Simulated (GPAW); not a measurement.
## 1T-NbTe2 monolayer: work function by functional and basis

Aim: the work function of both faces of 1T-NbTe2 monolayer, and its spread over functionals and bases.

Calculated with GPAW 26.7.0; GPAW, PAW setups; layer in a repeated cell with vacuum, relaxation of atoms and in-plane cell, in the first sound run; inputs show where later runs differ.

## 1. Starting point

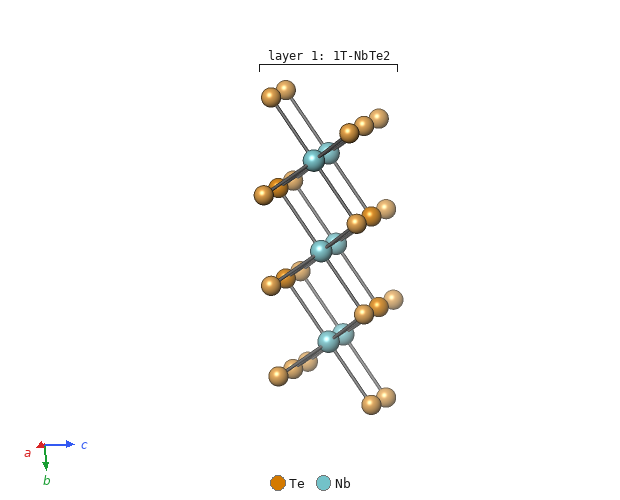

Start, viewed from the side, with the c axis across the page; tellurium orange, niobium teal. 1×2×1 cells are drawn. Some periodic images of atoms are drawn too.

The cell holds 3 atoms: 2 Te and 1 Nb. Its edges and angles: a = 4.108 Å, b = 4.108 Å, c = 17.254 Å, α = 90.0°, β = 90.0°, γ = 120.0°. Vacuum lies along c.

## 2. Relaxing the atoms

Forces are removed first; all later runs use this geometry.

The input, run.py:

```python
import json
import numpy as np
from ase import Atoms
from ase.filters import FrechetCellFilter
from ase.optimize import BFGS
from gpaw import GPAW, PW

slab = Atoms(
    ['Te', 'Nb', 'Te'],
    positions=[
        [2.05386, 1.18580, 7.00000],
        [0.00000, 0.00000, 8.62693],
        [-0.00000, 2.37160, 10.25386]],
    cell=[[4.10773, 0.0, 0.0], [-2.05386, 3.5574, 0.0], [0.0, 0.0, 17.2539]],
    pbc=[True, True, True])

slab.calc = GPAW(mode=PW(600), xc='PBE', kpts={'size': (9, 9, 1), 'gamma': True},
                 occupations={'name': 'fermi-dirac', 'width': 0.05}, nbands='160%',
                 convergence={'density': 1e-05}, maxiter=200,
                 symmetry={'tolerance': 1e-3}, txt='slab.txt')
result = {}
# The in-plane cell is free; stress needs a cell that repeats along all three vectors
path = []
opt = BFGS(FrechetCellFilter(slab, mask=[1, 1, 0, 0, 0, 1]), maxstep=0.2)
opt.attach(lambda: path.append((slab.get_potential_energy(), slab.positions.tolist(), slab.get_forces().tolist())))
result['relaxed'] = bool(opt.run(fmax=0.02, steps=45))
result['path'] = path
result['cell'] = slab.cell.tolist()
print('in-plane lattice', slab.cell.cellpar().round(4)[[0, 1, 5]])
energy = slab.get_potential_energy()
fermi = slab.calc.get_fermi_level()
v = slab.calc.get_electrostatic_potential().mean((0, 1)) - fermi
n = slab.calc.get_pseudo_density().mean((0, 1))
L = slab.cell[2, 2]
z = np.arange(len(v)) * L / len(v)
low, high = slab.positions[:, 2].min(), slab.positions[:, 2].max()
below, above = np.interp([low - 4.8, high + 4.8], z, v)
slopes = [np.interp(x, z, np.gradient(v, z)) for x in (low - 4.8, high + 4.8)]
eps = np.array([[slab.calc.get_eigenvalues(k, s) for k in range(len(slab.calc.get_ibz_k_points()))]
                for s in range(slab.calc.get_number_of_spins())]) - fermi
top, bottom = eps[eps < 0].max(), eps[eps > 0].min()
dipole = slab.get_dipole_moment()[2]
print(f'energy {energy:.4f} eV, Fermi level {fermi:.4f} eV, dipole {dipole:.5f} e A')
print(f'potential 4.8 A off the faces, from the Fermi level: lower {below:.4f} eV, upper {above:.4f} eV')
print(f'slope of the potential there: lower {slopes[0]:.5f}, upper {slopes[1]:.5f} eV/A')
print(f'nearest levels on the mesh: {top:.4f} and {bottom:.4f} eV')
print('magnetic moment', round(slab.get_magnetic_moment(), 3))
result.update(energy=energy, fermi=fermi, dipole=dipole, below=below, above=above, slopes=slopes, edges=[top, bottom],
              z=z.tolist(), v=v.tolist(), n=n.tolist(), positions=slab.positions.tolist(),
              forces=slab.get_forces(apply_constraint=False).tolist(), moments=slab.get_magnetic_moments().tolist())
json.dump(result, open('result.json', 'w'))
```

Started as:

```sh
$ OMP_NUM_THREADS=1 OPENBLAS_NUM_THREADS=1 python run.py
```

Output:

```text
Step          Energy          fmax
BFGS:    0      -17.437239        1.456150
BFGS:    1      -17.496565        1.329739
BFGS:    2      -17.832695        1.156521
BFGS:    3      -17.884908        1.184955
BFGS:    4      -17.984653        0.830004
BFGS:    5      -18.034902        0.294881
BFGS:    6      -18.044027        0.080232
BFGS:    7      -18.044825        0.002153
in-plane lattice [  3.6468   3.6468 119.9999]
energy -18.0294 eV, Fermi level 0.3414 eV, dipole -0.00097 e A
potential 4.8 A off the faces, from the Fermi level: lower 4.6035 eV, upper 4.6053 eV
slope of the potential there: lower -0.00072, upper -0.00017 eV/A
nearest levels on the mesh: -0.0474 and 0.0203 eV
magnetic moment 0.0
```

It took 3.4 min on 1 thread of Intel Xeon Platinum 8375C at 2.90GHz (Ice Lake), shared host; peak memory 0.31 GiB.

This step gave:

```yaml
dipole_along_the_normal: -9.71e-4 e·Å
levels_nearest_the_fermi_level_on_the_mesh: -0.04743, 0.02028 eV from the Fermi level
```

Table of electrostatic potential energy of an electron (without an applied field's), less the Fermi level, planar mean by z:

| z (Å) | electrostatic potential energy of an electron (without an applied field's), less the Fermi level, planar mean (eV) |
| --- | --- |
| 0 | 4.60 |
| 1 | 4.60 |
| 2 | 4.60 |
| 3 | 4.60 |
| 4 | 4.57 |
| 5 | 4.16 |
| 6 | -2.24 |
| 7 | -16.2 |
| 8 | -6.25 |
| 9 | -11.4 |
| 10 | -9.67 |
| 11 | -7.96 |
| 12 | 3.70 |
| 13 | 4.55 |
| 14 | 4.60 |
| 15 | 4.61 |
| 16 | 4.60 |
| 17 | 4.60 |

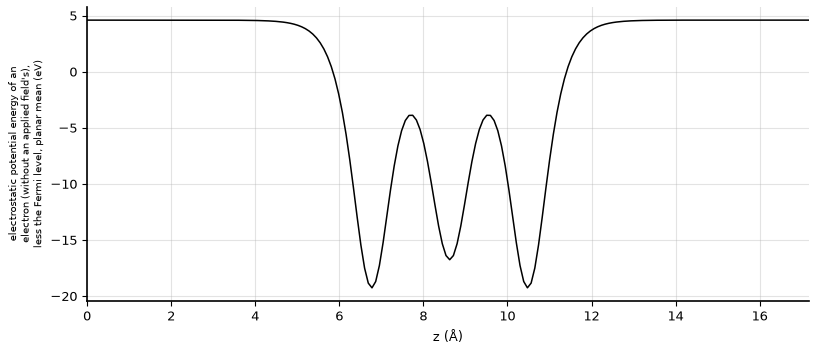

Electrostatic potential energy of an electron (without an applied field's), less the Fermi level, planar mean, plotted against z.

The pseudo valence density, planar mean oscillates, so the rows of the table below give means over windows of 2 Å about each position, cut where the curve ends. Its maxima inside the range that stand out by 2 % of the span (Å: e/Å³): 6.3: 0.273, 7.4: 0.347, 8.6: 1.05, 9.9: 0.347, 10.9: 0.273. Its minima: 6.7: 0.110, 7.7: 0.324, 9.5: 0.324, 10.6: 0.110.

Pseudo valence density, planar mean against z; means over each step:

| z (Å) | pseudo valence density, planar mean (e/Å³) |
| --- | --- |
| 2 | 1.5e-5 |
| 4 | 0.00356 |
| 6 | 0.147 |
| 8 | 0.556 |
| 10 | 0.297 |
| 12 | 0.0812 |
| 14 | 4.4e-4 |
| 16 | 2.1e-6 |

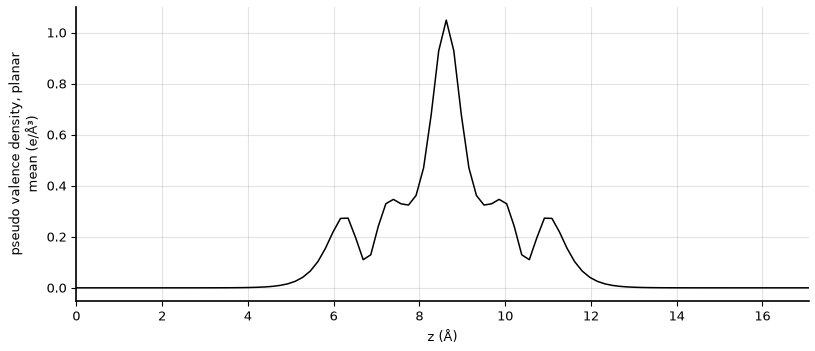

Pseudo valence density, planar mean against z.

The relaxation lowered the energy of the cell by 0.612 eV (energies extrapolated to zero smearing; the optimiser's log prints free energies). The largest force left on a free atom is 0.0016 eV/Å.

## 3. The slab's potential

The work function is the vacuum plateau of the electrostatic potential less the Fermi level; a dipole layer lets the two faces have plateaus of their own.

This step: GPAW, PAW setups; slab in vacuum (GPAW 26.7.0).

The cell differs from the one that the last finished run ended in (c 17.254 → 17.719 Å).

run.py: that of step 2 with these lines changed.

```diff
@@ -3,4 +3,2 @@
 from ase import Atoms
-from ase.filters import FrechetCellFilter
-from ase.optimize import BFGS
 from gpaw import GPAW, PW
@@ -10,21 +8,14 @@
     positions=[
-        [2.05386, 1.18580, 7.00000],
-        [0.00000, 0.00000, 8.62693],
-        [-0.00000, 2.37160, 10.25386]],
-    cell=[[4.10773, 0.0, 0.0], [-2.05386, 3.5574, 0.0], [0.0, 0.0, 17.2539]],
-    pbc=[True, True, True])
+        [1.82342, 1.05275, 7.00000],
+        [0.00000, 0.00000, 8.85944],
+        [0.00000, 2.10551, 10.71889]],
+    cell=[[3.64684, 0.0, 0.0], [-1.82342, 3.15826, 0.0], [0.0, 0.0, 17.7189]],
+    pbc=[True, True, False])
 
-slab.calc = GPAW(mode=PW(600), xc='PBE', kpts={'size': (9, 9, 1), 'gamma': True},
+slab.calc = GPAW(mode=PW(400), xc='PBE', kpts={'size': (9, 9, 1), 'gamma': True},
                  occupations={'name': 'fermi-dirac', 'width': 0.05}, nbands='160%',
                  convergence={'density': 1e-05}, maxiter=200,
+                 poissonsolver={'dipolelayer': 'xy'},
                  symmetry={'tolerance': 1e-3}, txt='slab.txt')
 result = {}
-# The in-plane cell is free; stress needs a cell that repeats along all three vectors
-path = []
-opt = BFGS(FrechetCellFilter(slab, mask=[1, 1, 0, 0, 0, 1]), maxstep=0.2)
-opt.attach(lambda: path.append((slab.get_potential_energy(), slab.positions.tolist(), slab.get_forces().tolist())))
-result['relaxed'] = bool(opt.run(fmax=0.02, steps=45))
-result['path'] = path
-result['cell'] = slab.cell.tolist()
-print('in-plane lattice', slab.cell.cellpar().round(4)[[0, 1, 5]])
 energy = slab.get_potential_energy()
```

Output:

```text
energy -17.9938 eV, Fermi level 0.2124 eV, dipole -0.00066 e A
potential 4.8 A off the faces, from the Fermi level: lower 4.6026 eV, upper 4.6051 eV
slope of the potential there: lower -0.00027, upper 0.00027 eV/A
nearest levels on the mesh: -0.0476 and 0.0204 eV
magnetic moment 0.0
```

The job ended after 15 s (1 thread; peak memory 0.19 GiB).

This step gave:

- dipole along the normal: -6.62e-4 e·Å
- levels nearest the Fermi level on the mesh: -0.04760, 0.02036 eV from the Fermi level
- upper work function: 4.605 eV
- lower work function: 4.603 eV

The electrostatic potential energy of an electron (without an applied field's), less the Fermi level, planar mean by z:

| z (Å) | electrostatic potential energy of an electron (without an applied field's), less the Fermi level, planar mean (eV) |
| --- | --- |
| 0 | 4.60 |
| 1 | 4.60 |
| 2 | 4.60 |
| 3 | 4.60 |
| 4 | 4.59 |
| 5 | 4.37 |
| 6 | 0.894 |
| 7 | -19.1 |
| 8 | -3.98 |
| 9 | -15.7 |
| 10 | -5.25 |
| 11 | -14.7 |
| 12 | 2.88 |
| 13 | 4.50 |
| 14 | 4.60 |
| 15 | 4.60 |
| 16 | 4.61 |
| 17 | 4.61 |

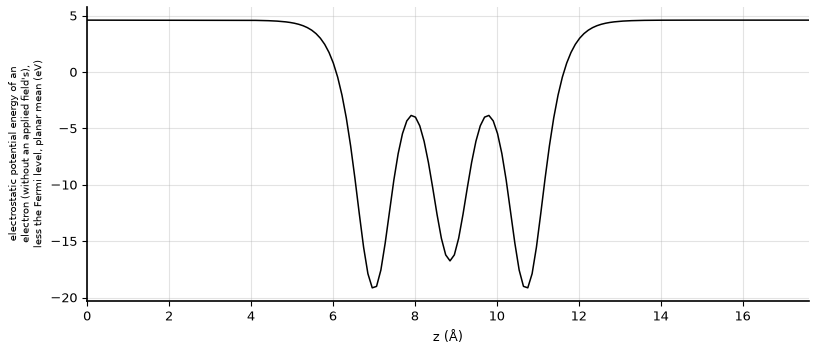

Electrostatic potential energy of an electron (without an applied field's), less the Fermi level, planar mean against z.

The pseudo valence density, planar mean oscillates, so the rows of the table below give means over windows of 2 Å about each position, cut where the curve ends. Its maxima inside the range that stand out by 2 % of the span (Å: e/Å³): 6.5: 0.279, 8.9: 1.05, 11.2: 0.279. Its minima: 7.0: 0.103, 10.8: 0.103.

Table of pseudo valence density, planar mean by z; means over each step:

| z (Å) | pseudo valence density, planar mean (e/Å³) |
| --- | --- |
| 2 | 8.3e-6 |
| 4 | 0.00188 |
| 6 | 0.130 |
| 8 | 0.478 |
| 10 | 0.365 |
| 12 | 0.109 |
| 14 | 8.7e-4 |
| 16 | 3.9e-6 |

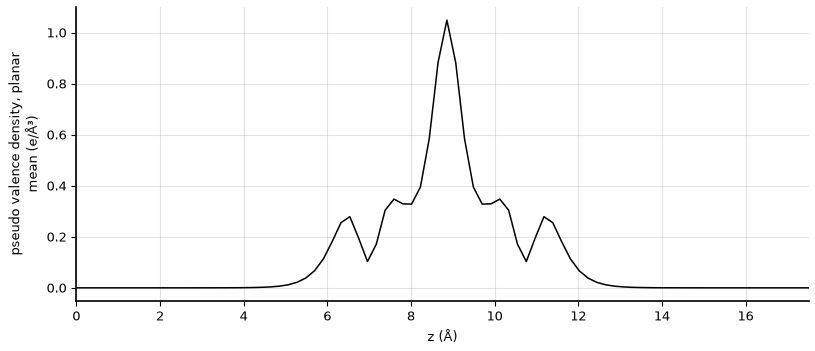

Pseudo valence density, planar mean, plotted against z.

The potential is flat to 2.7e-4 eV/Å where it is read, so the vacuum is wide enough.

## 4. Self-consistent run: xc = "revPBE"

The same geometry under revPBE, to see how far the functional moves the levels against the vacuum.

run.py: that of step 3 with these lines changed.

```diff
@@ -14,3 +14,3 @@
 
-slab.calc = GPAW(mode=PW(400), xc='PBE', kpts={'size': (9, 9, 1), 'gamma': True},
+slab.calc = GPAW(mode=PW(400), xc='revPBE', kpts={'size': (9, 9, 1), 'gamma': True},
                  occupations={'name': 'fermi-dirac', 'width': 0.05}, nbands='160%',
```

Output:

```text
energy -17.0314 eV, Fermi level 0.3026 eV, dipole -0.00066 e A
potential 4.8 A off the faces, from the Fermi level: lower 4.4991 eV, upper 4.5016 eV
slope of the potential there: lower -0.00031, upper 0.00031 eV/A
nearest levels on the mesh: -0.0461 and 0.0195 eV
magnetic moment 0.0
```

Elapsed: 15 s, on 1 thread; peak memory 0.19 GiB.

Numbers from this step:

- dipole along the normal: -6.60e-4 e·Å
- levels nearest the Fermi level on the mesh: -0.04611, 0.01948 eV from the Fermi level
- upper work function: 4.502 eV
- lower work function: 4.499 eV

Electrostatic potential energy of an electron (without an applied field's), less the Fermi level, planar mean against z:

| z (Å) | electrostatic potential energy of an electron (without an applied field's), less the Fermi level, planar mean (eV) |
| --- | --- |
| 0 | 4.50 |
| 1 | 4.50 |
| 2 | 4.50 |
| 3 | 4.50 |
| 4 | 4.48 |
| 5 | 4.27 |
| 6 | 0.814 |
| 7 | -19.2 |
| 8 | -4.04 |
| 9 | -15.8 |
| 10 | -5.32 |
| 11 | -14.7 |
| 12 | 2.79 |
| 13 | 4.39 |
| 14 | 4.49 |
| 15 | 4.50 |
| 16 | 4.50 |
| 17 | 4.50 |

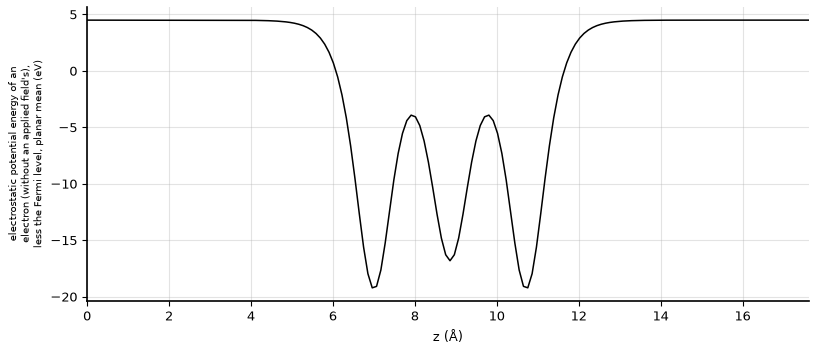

Electrostatic potential energy of an electron (without an applied field's), less the Fermi level, planar mean against z.

The pseudo valence density, planar mean oscillates, so the rows of the table below give means over windows of 1 Å about each position, cut where the curve ends. Its maxima inside the range that stand out by 2 % of the span (Å: e/Å³): 6.5: 0.278, 8.9: 1.05, 11.2: 0.278. Its minima: 7.0: 0.103, 10.8: 0.103.

Pseudo valence density, planar mean against z; means over each step:

| z (Å) | pseudo valence density, planar mean (e/Å³) |
| --- | --- |
| 3 | 6.0e-5 |
| 4 | 8.7e-4 |
| 5 | 0.0139 |
| 6 | 0.152 |
| 7 | 0.209 |
| 8 | 0.397 |
| 9 | 0.777 |
| 10 | 0.322 |
| 11 | 0.202 |
| 12 | 0.0906 |
| 13 | 0.00642 |
| 14 | 3.9e-4 |
| 15 | 2.9e-5 |

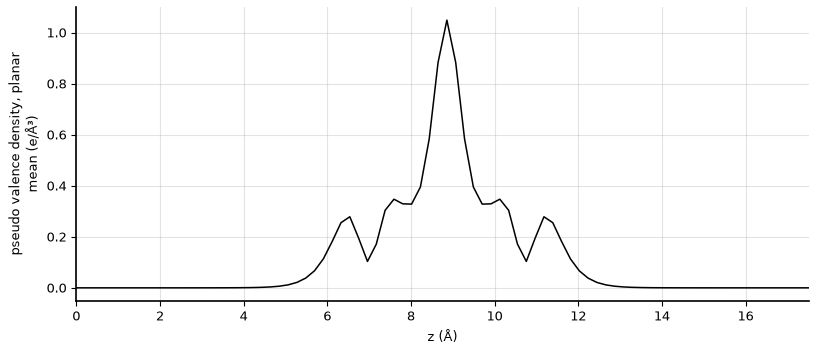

Pseudo valence density, planar mean against z.

Force by atom:

| atom | x (eV/Å) | y (eV/Å) | z (eV/Å) | size |
| --- | --- | --- | --- | --- |
| Te1 | 0.000 | 0.000 | -0.137 | 0.137 |
| Nb2 | 0.000 | 0.000 | 0.000 | 0.000 |
| Te3 | 0.000 | 0.000 | 0.137 | 0.137 |

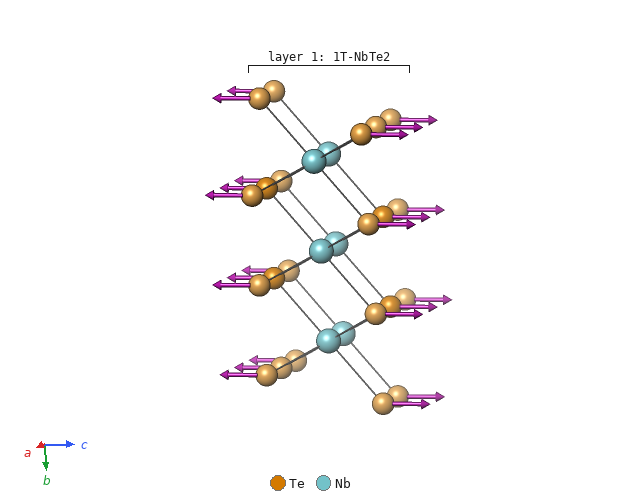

Force as arrows, the longest 0.137 eV/Å. 1×2×1 cells are drawn. Some periodic images of atoms are drawn too.

The upper face's work function is 4.502 eV, against 4.605 eV in the first plane-wave PBE run at this geometry.

## 5. OptPBE vdW: xc = "optPBE-vdW"

The same geometry under optPBE-vdW, to see how far the functional moves the levels against the vacuum (the van der Waals functionals take revPBE setups).

run.py: that of step 4 with these lines changed.

```diff
@@ -14,3 +14,3 @@
 
-slab.calc = GPAW(mode=PW(400), xc='revPBE', kpts={'size': (9, 9, 1), 'gamma': True},
+slab.calc = GPAW(mode=PW(400), xc='optPBE-vdW', kpts={'size': (9, 9, 1), 'gamma': True},
                  occupations={'name': 'fermi-dirac', 'width': 0.05}, nbands='160%',
```

Output:

```text
energy -61.4472 eV, Fermi level 0.0736 eV, dipole -0.00066 e A
potential 4.8 A off the faces, from the Fermi level: lower 4.8216 eV, upper 4.8240 eV
slope of the potential there: lower -0.00047, upper 0.00047 eV/A
nearest levels on the mesh: -0.0481 and 0.0218 eV
magnetic moment 0.0
```

It took 24 s on 1 thread; peak memory 0.33 GiB.

Numbers from this step:

* levels nearest the Fermi level on the mesh: -0.04811, 0.02182 eV from the Fermi level
* upper work function: 4.824 eV
* lower work function: 4.822 eV

The upper face's work function is 4.824 eV, against 4.605 eV in the first plane-wave PBE run at this geometry.

## 6. Self-consistent run: xc = "RPBE"

The same geometry under RPBE, to see how far the functional moves the levels against the vacuum.

run.py: that of step 5 with these lines changed.

```diff
@@ -14,3 +14,3 @@
 
-slab.calc = GPAW(mode=PW(400), xc='optPBE-vdW', kpts={'size': (9, 9, 1), 'gamma': True},
+slab.calc = GPAW(mode=PW(400), xc='RPBE', kpts={'size': (9, 9, 1), 'gamma': True},
                  occupations={'name': 'fermi-dirac', 'width': 0.05}, nbands='160%',
```

Output:

```text
energy -16.8494 eV, Fermi level 0.3142 eV, dipole -0.00066 e A
potential 4.8 A off the faces, from the Fermi level: lower 4.4974 eV, upper 4.4999 eV
slope of the potential there: lower -0.00033, upper 0.00033 eV/A
nearest levels on the mesh: -0.0471 and 0.0199 eV
magnetic moment 0.0
```

Elapsed: 15 s, on 1 thread; peak memory 0.19 GiB.

Numbers from this step:

```yaml
dipole_along_the_normal: -6.59e-4 e·Å
levels_nearest_the_fermi_level_on_the_mesh: -0.04705, 0.01990 eV from the Fermi level
upper_work_function: 4.500 eV
lower_work_function: 4.497 eV
```

The upper face's work function is 4.500 eV, against 4.605 eV in the first plane-wave PBE run at this geometry.

## 7. Self-consistent run: xc = "LDA"

The same geometry under LDA, to see how far the functional moves the levels against the vacuum.

run.py: that of step 6 with these lines changed.

```diff
@@ -14,3 +14,3 @@
 
-slab.calc = GPAW(mode=PW(400), xc='RPBE', kpts={'size': (9, 9, 1), 'gamma': True},
+slab.calc = GPAW(mode=PW(400), xc='LDA', kpts={'size': (9, 9, 1), 'gamma': True},
                  occupations={'name': 'fermi-dirac', 'width': 0.05}, nbands='160%',
```

Output:

```text
energy -20.2294 eV, Fermi level -0.0715 eV, dipole -0.00067 e A
potential 4.8 A off the faces, from the Fermi level: lower 4.8749 eV, upper 4.8774 eV
slope of the potential there: lower -0.00020, upper 0.00020 eV/A
nearest levels on the mesh: -0.0486 and 0.0215 eV
magnetic moment 0.0
```

Run time: 14 s. Hardware: 1 thread; peak memory 0.18 GiB.

Numbers from this step:

* dipole along the normal: -6.71e-4 e·Å
* levels nearest the Fermi level on the mesh: -0.04858, 0.02146 eV from the Fermi level
* upper work function: 4.877 eV
* lower work function: 4.875 eV

Electrostatic potential energy of an electron (without an applied field's), less the Fermi level, planar mean against z:

| z (Å) | electrostatic potential energy of an electron (without an applied field's), less the Fermi level, planar mean (eV) |
| --- | --- |
| 0 | 4.88 |
| 2 | 4.87 |
| 4 | 4.86 |
| 6 | 1.19 |
| 8 | -3.68 |
| 10 | -4.94 |
| 12 | 3.16 |
| 14 | 4.87 |
| 16 | 4.88 |

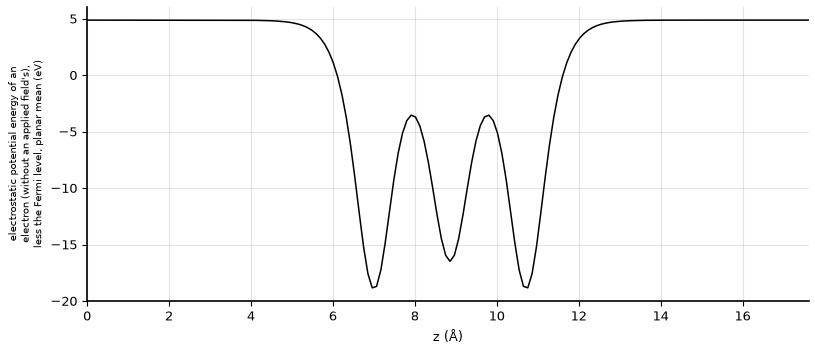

Electrostatic potential energy of an electron (without an applied field's), less the Fermi level, planar mean, plotted against z.

The upper face's work function is 4.877 eV, against 4.605 eV in the first plane-wave PBE run at this geometry.

[end of part 1 of 2]

[Logs are printed without paths, hosts, clocks, repeated set-up lines and the standing remarks that a program may print on its own settings, such as how far it seeks lower states.]

[Hosts, paths, dates, database ids (printed as entryN), source tags and the programs' standing remarks are cut or masked in the printed files.]
